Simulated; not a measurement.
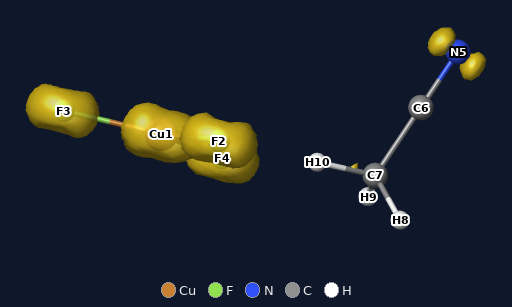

*CuF3···C2H3N (triplet). Isosurface of the spin density at +0.1 e/Å³ (yellow), seen at a tilt.*

Geometry: PBE-D4/def2-SVPD.

Level of theory: UKS PBE0-D4/def2-TZVPD.

```xyz
10

Cu    0.0359    2.2690    1.0386
F     1.2928    1.0213    0.7199
F     0.2881    3.9446    1.5449
F    -1.5385    1.4670    0.7645
N     0.1192   -1.6251   -2.8030
C     0.0377   -1.5358   -1.6328
C    -0.0567   -1.4241   -0.1985
H     0.3697   -2.3169    0.2996
H    -1.1021   -1.2607    0.1226
H     0.5538   -0.5394    0.1442
```

Question: Where is the unpaired spin?

Answer: The unpaired spin (2 electrons) lies mostly on Cu1 (about 0.9), F4 (about 0.3), F2 (about 0.3), F3 (about 0.3) and N5 (about 0.1), in electrons by Hirshfeld's partition.

Run time: the PBE0-D4/def2-TZVPD single point behind this (10 atoms in its input) took 59 s on 4 threads of Arm Neoverse V2. The host was shared with other jobs. The program was a development build.
